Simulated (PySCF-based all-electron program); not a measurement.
```xyz
2
charge 0, multiplicity 1
C    -0.1025    0.5517   -0.0923
O     0.1025   -0.5517    0.0923
```

Geometry: a fixed input geometry, not necessarily a minimum.

What structure does this define?

It has 2 atoms: 1 carbon and 1 oxygen (CO).

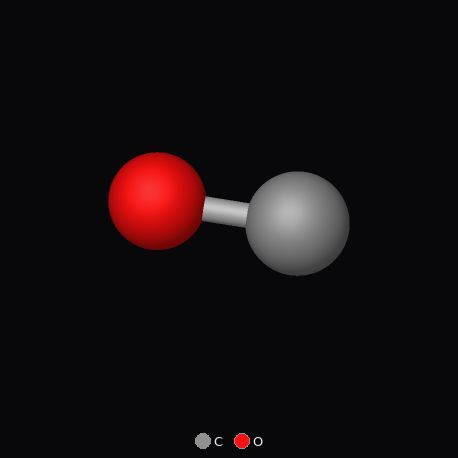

(Drawn from a calculation with PySCF-based all-electron program.)
